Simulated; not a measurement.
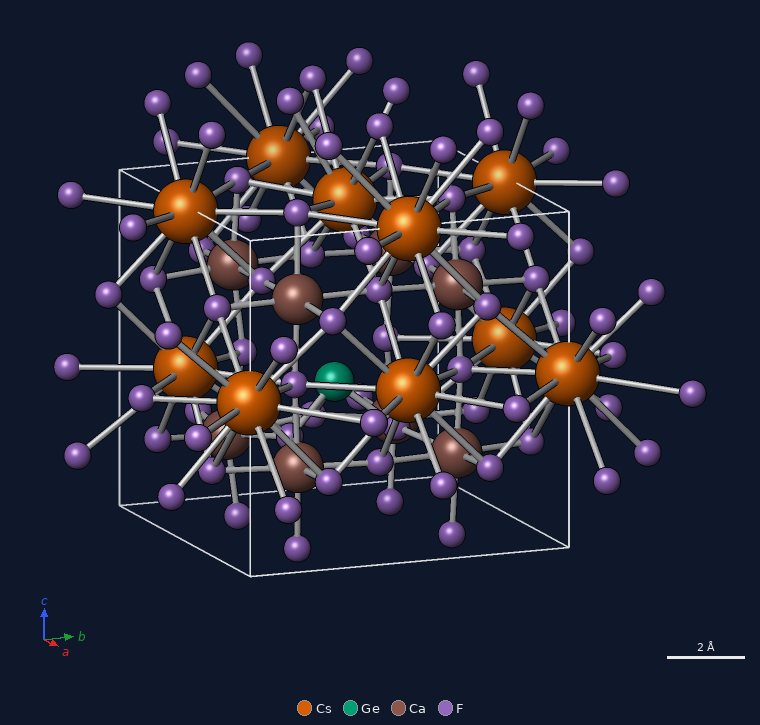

The input geometry (ball-and-stick view of the cell of the calculation, seen slightly off an axis; bonded neighbours outside the cell are drawn too).

# Single-point calculation, with input and output: Cs₆GeCa₈F₂₄

Cs₆GeCa₈F₂₄ (defect cell, 39 atoms in the cell), computed with DFT, HSE06, PAW, plane waves (unnamed code).

Figures and captions count atoms from 1; the log counts them from 0 in places.

Output
```
Pseudopotentials: kind: paw
Functional definition: HSE06
  parameter a = 0.25
  parameter omega = 0.11/bohr
  exchange = pbe_x - a*pbe_x_sr(omega) + a*exact_x_sr(omega)
  correlation = pbe_c
Crystal: 39 atoms, lattice volume = 726.289 Å³
Basis set: ecut = 420 eV, 14147 PW (Γ), exchange–correlation on 128×128×128 points (8 copies of the dense FFT grid, shifted against one another)
Bands: 197, of which v1, the nominal top of the filled ones, is band 158 counted from 1 (157 counted from 0)
Symmetry: 1 space group operations
k-points: 1
Non-local potential: Cs, projectors of the file, l = 0: 3, l = 1: 2, l = 2: 2, l = 3: 2
Non-local potential: Ge, projectors of the file, l = 0: 2, l = 1: 2, l = 2: 3, l = 3: 1
Non-local potential: Ca, projectors of the file, l = 0: 3, l = 1: 2, l = 2: 2
Non-local potential: F, projectors of the file, l = 0: 2, l = 1: 2, l = 2: 1
PAW form: soft (Blöchl's): semilocal exchange-correlation on the pseudo side does not see the compensation charge
PAW frozen core: Cs, regenerated for the run's functional, and the local potential with it (the file was generated under x = pbe(κ = 0.804, μ = 0.2195149727645171), c = pbe(β = 0.06672455060314922))
PAW frozen core: Ge, regenerated for the run's functional, and the local potential with it (the file was generated under x = pbe(κ = 0.804, μ = 0.2195149727645171), c = pbe(β = 0.06672455060314922))
PAW frozen core: Ca, regenerated for the run's functional, and the local potential with it (the file was generated under x = pbe(κ = 0.804, μ = 0.2195149727645171), c = pbe(β = 0.06672455060314922))
PAW frozen core: F, regenerated for the run's functional, and the local potential with it (the file was generated under x = pbe(κ = 0.804, μ = 0.2195149727645171), c = pbe(β = 0.06672455060314922))
PAW one-centre angular grid: Cs, 194 points (default); XC on 96 Gauss nodes
PAW one-centre angular grid: Ge, 590 points (default); XC on 64 Gauss nodes
PAW one-centre angular grid: Ca, 110 points (default); XC on 64 Gauss nodes
PAW one-centre angular grid: F, 110 points (default); XC on 64 Gauss nodes
Initial density: superposition of atomic densities (neutral atoms: chi_scale 0, normalization atom), corrected by the library's trained network
Initial wavefunctions: pseudopotential atomic-orbital guess
Functional: x = pbe(κ = 0.804, μ = 0.2195149727645171), c = pbe(β = 0.06672455060314922), warm-up for x = pbe(κ = 0.804, μ = 0.2195149727645171) + 0.25 (exact − pbe) at short range (hse, ω = 0.20786987370883472 Å⁻¹), c = pbe(β = 0.06672455060314922); HSE06 as pw.x's `hse` composes it (authors' and Libxc's form: `xc: wpbeh`)
SCF iter   1: F=—  HF=-72320.589748 eV  |F-HF|=—  |Δ(HF+E_count)|=         —  Δρ=1.42e-3  dr2=2.65e-2  ethr=1.77e-3  ⟨swp⟩=16.0  Hψ=1190  notcnv=0
preconditioner: auto → none  [insulator: Δε(μ)=5.645 eV  Ē_g=17.133 eV  σ=0.010 eV  W_gap=1.00  n_scr=170 (ndim 8)  ℏωp=23.9 eV  f_vac=0.109  D(μ)=0.00/eV (n_scr^D=0)]
SCF iter   2: F=—  HF=-72320.592699 eV  |F-HF|=—  |Δ(HF+E_count)|=   2.95e-3  Δρ=1.12e-3  dr2=6.14e-3  ethr=8.38e-6  ⟨swp⟩=9.0  Hψ=776  notcnv=0
SCF iter   3: F=-72320.592262 eV  HF=-72320.592172 eV  |F-HF|=8.92e-5  |Δ(HF+E_count)|=   5.26e-4  Δρ=3.89e-4  dr2=7.87e-4  ethr=1.94e-6  ⟨swp⟩=7.0  Hψ=582  notcnv=0
SCF 1 stopped early in 3 iterations: F = -72320.592262 eV  dr2 = 7.87e-4
  greatest PAW one-centre occupation: 0.999 electrons in one spin orbital (limit 2), on the Ge atom at site 6 (counted from 0), in its partial waves of l = 2
Initial density: handed on by an earlier stage of this run
Initial wavefunctions: those handed on with the density
Functional: x = pbe(κ = 0.804, μ = 0.2195149727645171) + 0.25 (exact − pbe) at short range (hse, ω = 0.20786987370883472 Å⁻¹), c = pbe(β = 0.06672455060314922); HSE06 as pw.x's `hse` composes it (authors' and Libxc's form: `xc: wpbeh`)
Exchange kernel: α = 0.2500, screened, ω = 0.2079 Å⁻¹, Wigner–Seitz truncation, v(0) = 849.2312 eV·Å³, q-mesh 1×1×1, nearest image of the exchange supercell L = 8.99 Å, pair-density grid 45×45×45, without the augmentation charges, whose exchange is taken in its separable form (sized by the pseudopotential files, 64×64×64 at the most)
Frozen-core exchange: fock
SCF iter   1: F=—  HF=-72353.741449 eV  |F-HF|=—  |Δ(HF+E_count)|=         —  Δρ=8.66e-3  dr2=6.71e-1  ethr=2.49e-6  ⟨swp⟩=13.0  Hψ=1137  notcnv=0
preconditioner: auto → none  [insulator: Δε(μ)=7.111 eV  Ē_g=19.437 eV  σ=0.010 eV  W_gap=1.00  n_scr=170 (ndim 8)  ℏωp=23.5 eV  f_vac=0.110  D(μ)=0.00/eV (n_scr^D=0)]
SCF iter   2: F=—  HF=-72353.541645 eV  |F-HF|=—  |Δ(HF+E_count)|=   2.00e-1  Δρ=6.30e-3  dr2=9.92e-2  ethr=2.49e-6  ⟨swp⟩=9.0  Hψ=931  notcnv=0
SCF iter   3: F=—  HF=-72353.617306 eV  |F-HF|=—  |Δ(HF+E_count)|=   7.57e-2  Δρ=2.24e-3  dr2=2.30e-2  ethr=2.49e-6  ⟨swp⟩=6.0  Hψ=779  notcnv=0
SCF iter   4: F=—  HF=-72353.608779 eV  |F-HF|=—  |Δ(HF+E_count)|=   8.53e-3  Δρ=9.34e-4  dr2=3.93e-3  ethr=2.49e-6  ⟨swp⟩=5.0  Hψ=548  notcnv=0
iter 5 solved again at ethr=2.17e-8 eV; its pass at ethr=1.01e-6 eV (dr2=6.85e-5 eV) is discarded
SCF iter   5: F=—  HF=-72353.607534 eV  |F-HF|=—  |Δ(HF+E_count)|=   1.25e-3  Δρ=1.18e-4  dr2=6.66e-4  ethr=2.17e-8  ⟨swp⟩=4.0  Hψ=948  notcnv=0
SCF iter   6: F=—  HF=-72353.613810 eV  |F-HF|=—  |Δ(HF+E_count)|=   6.28e-3  Δρ=6.49e-4  dr2=2.01e-3  ethr=2.00e-8  ⟨swp⟩=7.0  Hψ=853  notcnv=0
SCF iter   7: F=-72353.613135 eV  HF=-72353.613151 eV  |F-HF|=1.64e-5  |Δ(HF+E_count)|=   6.58e-4  Δρ=5.27e-5  dr2=2.18e-5  ethr=2.00e-8  ⟨swp⟩=5.0  Hψ=635  notcnv=0
SCF 2 stopped early in 7 iterations: F = -72353.613135 eV  dr2 = 2.18e-5
  Residual-converged pass: ⟨swp⟩=4.0  Hψ=537  notcnv=0  max |occ|·‖R‖ = 4.9e-6 eV (tolerance 6.7e-6 eV)  dr2=2.18e-5  dr2_onsite=1.04e-6  max |Δocc| = 0.0e0
hybrid outer 1: dexx = +1.185e-1 eV, tail = 2.28e-4 eV
SCF iter   1: F=—  HF=-72353.613134 eV  |F-HF|=—  |Δ(HF+E_count)|=         —  Δρ=9.01e-5  dr2=3.67e-5  ethr=3.61e-7  ⟨swp⟩=9.0  Hψ=638  notcnv=0
preconditioner: auto → none  [insulator: Δε(μ)=7.057 eV  Ē_g=19.288 eV  σ=0.010 eV  W_gap=1.00  n_scr=170 (ndim 8)  ℏωp=23.5 eV  f_vac=0.118  D(μ)=0.00/eV (n_scr^D=0)]
SCF iter   2: F=—  HF=-72353.613123 eV  |F-HF|=—  |Δ(HF+E_count)|=   1.13e-5  Δρ=1.70e-5  dr2=9.63e-7  ethr=1.11e-8  ⟨swp⟩=3.0  Hψ=440  notcnv=0
SCF iter   3: F=—  HF=-72353.613126 eV  |F-HF|=—  |Δ(HF+E_count)|=   3.30e-6  Δρ=1.40e-5  dr2=7.30e-7  ethr=1.98e-10  ⟨swp⟩=8.0  Hψ=730  notcnv=0
SCF iter   4: F=-72353.613126 eV  HF=-72353.613126 eV  |F-HF|=9.05e-9  |Δ(HF+E_count)|=   1.96e-7  Δρ=2.90e-6  dr2=2.17e-8  ethr=1.98e-10  ⟨swp⟩=4.0  Hψ=461  notcnv=0
SCF 3 converged in 4 iterations: F = -72353.613126 eV  dr2 = 2.17e-8
  Residual-converged pass: ⟨swp⟩=3.0  Hψ=490  notcnv=0  max |occ|·‖R‖ = 1.5e-6 eV (tolerance 2.0e-6 eV)  dr2=2.29e-8  dr2_onsite=2.40e-9  max |Δocc| = 0.0e0
hybrid outer 2: dexx = +3.463e-6 eV, tail = 9.61e-8 eV, Δε = 2.76e-3 eV (about 6.41e-5 eV left of the loop's levels), ΔF = 1.31e-2 eV/Å (tail 1.10e-3)
SCF iter   1: F=—  HF=-72353.613127 eV  |F-HF|=—  |Δ(HF+E_count)|=         —  Δρ=3.92e-6  dr2=2.93e-8  ethr=1.52e-10  ⟨swp⟩=13.0  Hψ=680  notcnv=0
preconditioner: auto → none  [insulator: Δε(μ)=7.056 eV  Ē_g=19.287 eV  σ=0.010 eV  W_gap=1.00  n_scr=170 (ndim 8)  ℏωp=23.5 eV  f_vac=0.118  D(μ)=0.00/eV (n_scr^D=0)]
SCF iter   2: F=-72353.613126 eV  HF=-72353.613127 eV  |F-HF|=4.51e-10  |Δ(HF+E_count)|=   2.81e-9  Δρ=1.27e-6  dr2=3.17e-9  ethr=9.23e-12  ⟨swp⟩=4.0  Hψ=434  notcnv=0
SCF 4 converged in 2 iterations: F = -72353.613126 eV  dr2 = 3.17e-9
  Residual-converged pass: ⟨swp⟩=3.0  Hψ=362  notcnv=0  max |occ|·‖R‖ = 1.5e-6 eV (tolerance 1.8e-6 eV)  dr2=3.18e-9  dr2_onsite=4.00e-10  max |Δocc| = 0.0e0
```

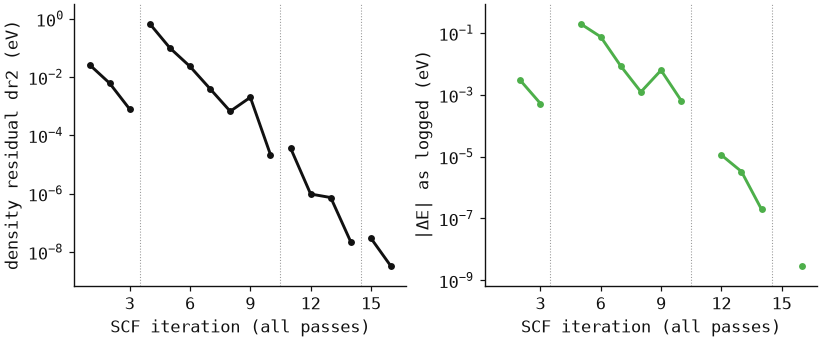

Convergence of the self-consistent field: density residual dr2 and size of the energy change against the SCF iteration. The run starts with a semilocal functional; after that each stretch between dotted lines is one SCF of the hybrid functional between two exact rebuilds of the exchange operator by the outer loop. Early passes are stopped at a loose threshold. The passes take 3, 7, 4 and 2 iterations.

```
hybrid outer 3: dexx = +2.096e-9 eV, tail = 7.17e-9 eV, Δε = 6.10e-5 eV (about 2.34e-5 eV left of the loop's levels), ΔF = 1.24e-4 eV/Å (tail 1.49e-4)
NSCF: frozen V_eff on 1 k-points
hybrid SCF converged: 3 outer / 13 inner (+3 warm-up), last move |dexx| = 2.10e-9 eV, tail = 7.17e-9 eV
Stability not checked: this state was not tested for a lower state beside it, because the functional holds exact exchange (a hybrid, or Hartree-Fock), whose exchange loop this test does not read (fock_operator; see scf.lower_state_search)
Free energy (F): -72353.613127 eV
Harris-Foulkes:  -72353.613127 eV  (|F-HF|=4.51e-10)
Internal energy: -72353.613127 eV  (E = F + TS)
E sigma→0 (E₀):  -72353.613127 eV
Fermi energy:    5.252739 eV
--- Per-component energies (eV) ---
  E_band       = -3023.499265
  E_kinetic    = 8224.115162
  E_local      = -27490.022171  (includes V_loc(G=0)·N_el)
  E_nonlocal   = 2828.211617
  E_hartree    = 10665.695381
  E_xc         = -3331.232279
  E_vxc        = -3722.653605  (∫ρ·V_xc dr)
  E_exx        = -1024.084382  (= α·E_x^exact, valence–valence)
  E_paw        = -43943.322610  (= ΣΔE_a)
  E_vpaw       = -2146.421139  (= ΣTr[D̂ρ^β])
  E_aug_tail   = 0.049708  (compensation charges beyond the density's cutoff)
  E_ewald      = -18279.768829
  E_core_change = -3.254730  (= ΣΔE_core)
  E_smearing   = -0.000000  (= −TS)
  E_closure    = 0.000007  (closes the sum)
  Σ components = -72353.613127   (vs F -72353.613127, Δ=0.00e0)
--- Forces (eV/Å), atoms counted from 1 ---
  atom   1  Cs     0.04369555     0.00329735    -0.04539089
  atom   2  Cs     0.03065622    -0.00241670     0.04432531
  atom   3  Cs    -0.00054736    -0.00281394    -0.02067135
  atom   4  Cs    -0.02739823     0.00164042     0.05848032
  atom   5  Cs    -0.02552802     0.00331402    -0.05128790
  atom   6  Cs    -0.01099645    -0.00037921     0.00935160
  atom   7  Ge     0.06528956    -0.00634592    -0.15256821
  atom   8  Ca     0.00683518    -0.01138877    -0.01816841
  atom   9  Ca    -0.00933939    -0.01686699    -0.00190990
  atom  10  Ca     0.00939168     0.01560636    -0.02044782
  atom  11  Ca    -0.00872849     0.01668947     0.00323680
  atom  12  Ca    -0.02726238    -0.02934430    -0.01802350
  atom  13  Ca     0.00572056     0.00119542     0.00870715
  atom  14  Ca    -0.02757873     0.02837099    -0.01722938
  atom  15  Ca     0.00475232    -0.00179298     0.00918396
  atom  16  F     -0.01868087    -0.02065555    -0.00787508
  atom  17  F     -0.01534566    -0.02553021    -0.00048506
  atom  18  F     -0.01876868     0.02043654    -0.00742029
  atom  19  F     -0.01044285     0.02031520     0.00010090
  atom  20  F      0.02477251    -0.01919555     0.00048325
  atom  21  F     -0.02450109     0.02354155    -0.00011715
  atom  22  F      0.02512580     0.02061506     0.00011439
  atom  23  F     -0.02478244    -0.02402446    -0.00027868
  atom  24  F     -0.00903967    -0.02317896    -0.02093982
  atom  25  F     -0.00060913    -0.02136083     0.02772718
  atom  26  F     -0.00843883     0.02558560    -0.02033127
  atom  27  F     -0.00027988     0.02250437     0.02813179
  atom  28  F     -0.05597677     0.10251414     0.08486616
  atom  29  F      0.00270909     0.02235069    -0.02429070
  atom  30  F     -0.04901405    -0.08949025     0.06737712
  atom  31  F      0.00182462    -0.02402517    -0.02302539
  atom  32  F     -0.00597263    -0.00214625    -0.00938923
  atom  33  F     -0.02061174    -0.00176220     0.02872081
  atom  34  F      0.16966704    -0.00554427     0.10715388
  atom  35  F      0.00436751     0.00032169    -0.01440245
  atom  36  F      0.02043322    -0.00096511    -0.01096746
  atom  37  F      0.02951476    -0.00064877     0.02917997
  atom  38  F     -0.02174576     0.00109567     0.00639481
  atom  39  F     -0.02307284     0.00043665    -0.02833900
  max |Σ_I F_I| component: 9.37e-5 eV/Å
--- Band table (eV) ---
  k-point 0: bands = ["-37.8819", "-37.8425", "-37.4601", "-37.4520", "-37.2195", "-37.1935", "-37.0758", "-37.0711", "-23.9099", "-23.8436", "-23.6999", "-23.6589", "-23.6162", "-22.6276", "-21.8580", "-21.7560", "-21.2356", "-20.8471", "-20.8004", "-20.7753", "-20.7098", "-20.5100", "-20.4674", "-20.4518", "-20.4355", "-20.4292", "-20.4166", "-20.3923", "-20.3702", "-20.3486", "-20.2079", "-20.1646", "-20.1360", "-20.1230", "-20.1008", "-20.0924", "-20.0709", "-17.5096", "-17.4393", "-17.4284",
      "-17.3662", "-17.3489", "-17.3260", "-17.2023", "-17.1742", "-17.1596", "-17.1341", "-17.0919", "-17.0455", "-16.9874", "-16.8502", "-16.8447", "-16.8037", "-16.7855", "-16.7641", "-16.7162", "-16.7012", "-16.6494", "-16.5704", "-16.5414", "-16.5290", "-16.3164", "-16.3108", "-16.2958", "-16.2316", "-16.2208", "-16.1753", "-5.7077", "-3.8219", "-3.7616", "-3.6959", "-3.6720", "-3.6369", "-3.6031", "-3.5657", "-3.5103", "-3.4639", "-3.4248", "-3.3715", "-3.3328",
      "-3.3008", "-3.2910", "-3.2670", "-3.2492", "-3.2029", "-3.1705", "-3.1218", "-2.7253", "-2.3438", "-2.2154", "-1.8707", "-1.6926", "-1.4563", "-1.3271", "-1.2190", "-1.0816", "-1.0446", "-0.9695", "-0.8966", "-0.8838", "-0.8568", "-0.8199", "-0.7862", "-0.7606", "-0.7341", "-0.6925", "-0.6422", "-0.6210", "-0.6006", "-0.5690", "-0.4923", "-0.4652", "-0.4366", "-0.4049", "-0.3922", "-0.3676", "-0.3299", "-0.3113", "-0.2759", "-0.2393",
      "-0.2037", "-0.1794", "-0.1624", "-0.1542", "-0.1246", "-0.1126", "-0.0709", "-0.0518", "-0.0391", "-0.0178", "0.0184", "0.0341", "0.0451", "0.0846", "0.0959", "0.1316", "0.1393", "0.1723", "0.1894", "0.2154", "0.2360", "0.2622", "0.2844", "0.3035", "0.3281", "0.3356", "0.3615", "0.3832", "0.3933", "0.4305", "0.4604", "0.4712", "0.5022", "0.5151", "0.5462", "0.5728", "0.5973", "1.7245", "8.7810", "9.4933",
      "9.6503", "10.1583", "10.9546", "11.0077", "11.2102", "11.2852", "11.4212", "11.4874", "11.5185", "11.5846", "11.6146", "11.7032", "11.7332", "11.7972", "11.8119", "11.8658", "11.8843", "11.9277", "11.9534", "12.0212", "12.0492", "12.0666", "12.1681", "12.1960", "12.2380", "12.3073", "12.3545", "12.3876", "12.4333", "12.4580", "12.4782", "12.5511", "12.6123", "12.6517", "12.6794", "12.7263", "12.7454"]
--- Löwdin populations: 39 sites ---
  site symbol       q [e]
     0     Cs      8.0846
     1     Cs      8.0878
     2     Cs      8.1050
     3     Cs      8.0853
     4     Cs      8.1026
     5     Cs      8.1077
     6     Ge     12.9238
     7     Ca      8.2284
     8     Ca      8.2347
     9     Ca      8.2264
    10     Ca      8.2345
    11     Ca      8.2296
    12     Ca      8.2358
    13     Ca      8.2293
    14     Ca      8.2399
    15      F      7.8033
    16      F      7.7483
    17      F      7.8031
    18      F      7.7597
    19      F      7.8049
    20      F      7.8030
    21      F      7.8054
    22      F      7.8042
    23      F      7.8007
    24      F      7.8049
    25      F      7.8003
    26      F      7.8054
    27      F      7.6222
    28      F      7.8035
    29      F      7.6293
    30      F      7.8044
    31      F      7.8011
    32      F      7.8056
    33      F      7.6092
    34      F      7.8001
    35      F      7.8056
    36      F      7.8051
    37      F      7.8001
    38      F      7.8051
  spilling = 0.006361 (of n_electrons = 316.000000)
```

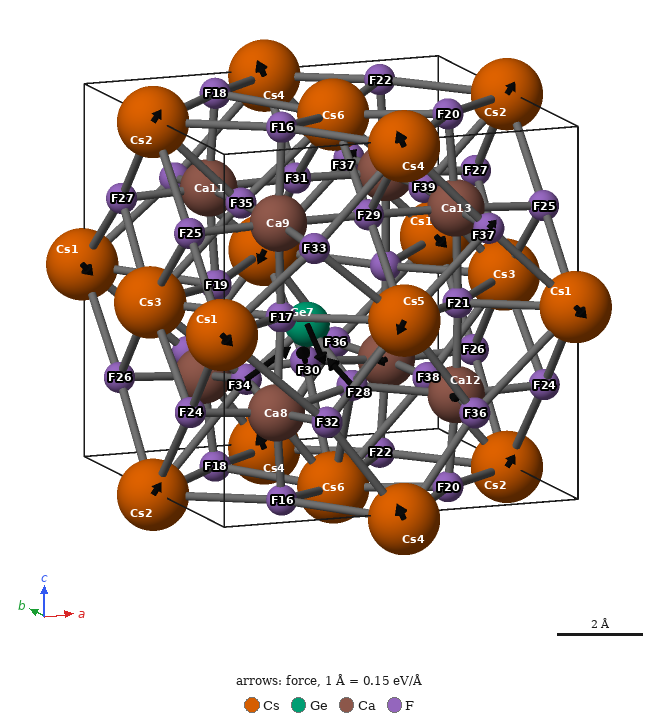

Forces on the atoms as black arrows (ball-and-stick view of the cell of the calculation, seen slightly off an axis; atoms are numbered from 1 in the order of the input); the smallest are left out. The largest act on F34 (0.20 eV/Å); Ge7 (0.17 eV/Å); F28 (0.14 eV/Å); F30 (0.12 eV/Å), among others. 

The run was set up as follows.

Input file
```yaml
crystal:
  lattice:
    - [8.988828, 0.000000, 0.000000]
    - [0.000000, 8.988828, 0.000000]
    - [0.000000, 0.000000, 8.988828]
  atoms:
    - { symbol: Cs, position: [0.993329, 0.998855, 0.516358] }
    - { symbol: Cs, position: [0.996729, 0.500344, 0.992200] }
    - { symbol: Cs, position: [0.988542, 0.500265, 0.508969] }
    - { symbol: Cs, position: [0.508309, 0.999584, 0.983693] }
    - { symbol: Cs, position: [0.508860, 0.998732, 0.516127] }
    - { symbol: Cs, position: [0.505984, 0.499807, 0.974084] }
    - { symbol: Ge, position: [0.431245, 0.497175, 0.417705] }
    - { symbol: Ca, position: [0.240931, 0.236781, 0.243793] }
    - { symbol: Ca, position: [0.252898, 0.251460, 0.748921] }
    - { symbol: Ca, position: [0.241181, 0.762074, 0.244988] }
    - { symbol: Ca, position: [0.252267, 0.749062, 0.749241] }
    - { symbol: Ca, position: [0.754615, 0.250218, 0.251973] }
    - { symbol: Ca, position: [0.753464, 0.249038, 0.752537] }
    - { symbol: Ca, position: [0.753760, 0.748118, 0.252224] }
    - { symbol: Ca, position: [0.753043, 0.750215, 0.752909] }
    - { symbol: F, position: [0.265926, 0.261289, 0.003319] }
    - { symbol: F, position: [0.270519, 0.277086, 0.490839] }
    - { symbol: F, position: [0.266309, 0.738676, 0.003859] }
    - { symbol: F, position: [0.264503, 0.727745, 0.492342] }
    - { symbol: F, position: [0.733683, 0.256854, 0.005081] }
    - { symbol: F, position: [0.755240, 0.239596, 0.500268] }
    - { symbol: F, position: [0.732707, 0.742014, 0.005328] }
    - { symbol: F, position: [0.756332, 0.759655, 0.500586] }
    - { symbol: F, position: [0.001631, 0.245903, 0.260880] }
    - { symbol: F, position: [0.004030, 0.256982, 0.738863] }
    - { symbol: F, position: [0.001132, 0.752075, 0.259117] }
    - { symbol: F, position: [0.003345, 0.742450, 0.740923] }
    - { symbol: F, position: [0.492863, 0.332424, 0.280495] }
    - { symbol: F, position: [0.502409, 0.240168, 0.754878] }
    - { symbol: F, position: [0.492513, 0.666267, 0.281757] }
    - { symbol: F, position: [0.502048, 0.759557, 0.754832] }
    - { symbol: F, position: [0.291020, 0.999795, 0.259778] }
    - { symbol: F, position: [0.255366, 0.000486, 0.728280] }
    - { symbol: F, position: [0.259663, 0.499387, 0.282583] }
    - { symbol: F, position: [0.245149, 0.500123, 0.756404] }
    - { symbol: F, position: [0.708096, 0.999366, 0.253576] }
    - { symbol: F, position: [0.747846, 0.999635, 0.745769] }
    - { symbol: F, position: [0.772889, 0.499138, 0.249050] }
    - { symbol: F, position: [0.762043, 0.499622, 0.759688] }
  symmetry: { detect: false }
kpoints:
  mp_grid: { grid: [1, 1, 1], shift: [0.25, 0.25, 0.25] }
hamiltonian:
  xc: hse06
scf:
  occupations: { method: fermi_dirac, width: 0.01 }
output:
  forces: true
  eigenvalues: true
  populations: true
  eigenstates: { kpoints: [[0.25, 0.25, 0.25]], e_range: [-6.0, 6.0], localisation: true }
```

Run as:
```bash
dft run in.yaml --threads 8 --pin off --max-ram 13300MiB --runs-dir r --events-out ev --progress --plain
```

Summary

| quantity | value |
| --- | --- |
| outcome | converged |
| electrons treated | 316 |
| free energy | −72353.6131 eV |
| Fermi energy | 5.253 eV |
| largest force (length of the vector) | 0.201 eV/Å |
| hardware | 8 threads of Intel Xeon, 14 GiB of memory available, shared host |
| wall time | 55 s (CPU time 6.7 min) |
| peak memory | 3 GiB |

Remarks

The k-point mesh is coarse for a cell of this size, so the results may not be converged.
